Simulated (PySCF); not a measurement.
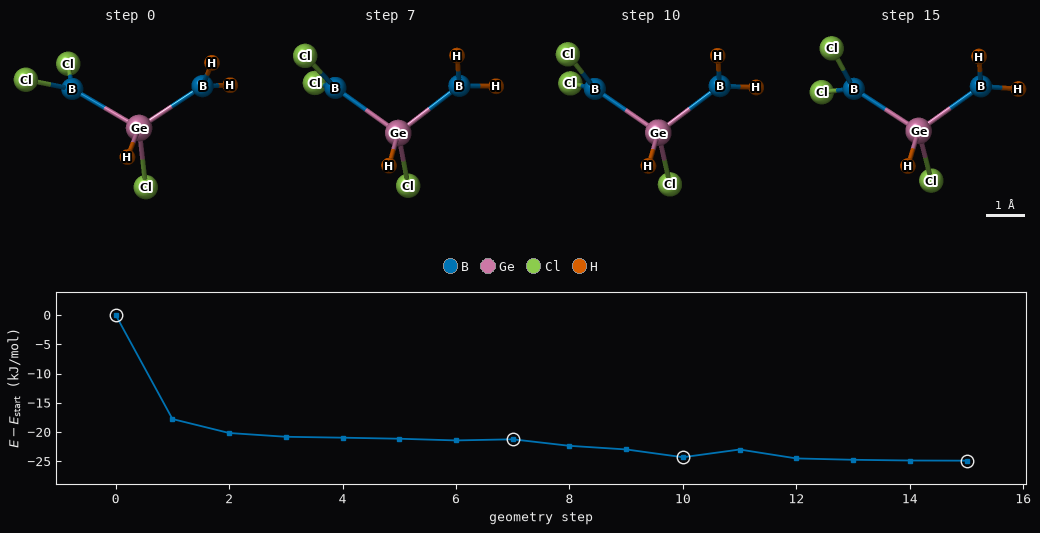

Frames of a relaxation of B2GeH3Cl3, marked on the history of the run. Style: ball-and-stick. Shown from a free direction.

The start comes from GFN2-xTB. Its atoms were then displaced at random by about 0.01 Å.

Method: PBE0-D3(BJ)/def2-SVP geometry optimisation, gas phase in PySCF. 

Question: What happens along the run?

Answer: Over 15 geometry steps the energy falls by 24.9 kJ/mol. The atom that moves furthest after the best rigid fit is a Cl atom (1.08 Å). Largest moves by element: Cl 1.08 Å, H 0.45 Å, B 0.17 Å, Ge 0.16 Å. Among the contacts that change: B–Cl 1.667 → 1.748 Å, B–Ge 2.004 → 2.051 Å, B–H 1.160 → 1.207 Å, B–Cl 1.702 → 1.737 Å. Among the angles between lasting bonds that change: Ge–B–Cl 117.5° → 122.5°, Ge–B–Cl 121.9° → 117.8°, B–Ge–H 114.5° → 110.5°. Among other motions, groups turn about B–Ge by about 50°, B–Ge by about 20°. From step 0 to 7: a Cl atom moves most (0.84 Å), energy −21.2 kJ/mol. From step 7 to 10: a Cl atom moves most (0.12 Å), energy −3.06 kJ/mol. From step 10 to 15: a Cl atom moves most (0.32 Å), energy −0.59 kJ/mol.

```
step  E − E(0), kJ/mol
   0              0.00
   1            -17.77
   2            -20.16
   3            -20.80
   4            -20.96
   5            -21.14
   6            -21.43
   7            -21.23
   8            -22.35
   9            -22.97
  10            -24.30
  11            -22.98
  12            -24.50
  13            -24.74
  14            -24.86
  15            -24.89
```

Timing: the PBE0-D3(BJ)/def2-SVP geometry optimisation behind this (9 atoms in its input) took 2.3 min of wall time on one thread of Arm Neoverse V1, with a peak memory of 0.55 GiB. The host was shared, so the time is rough.
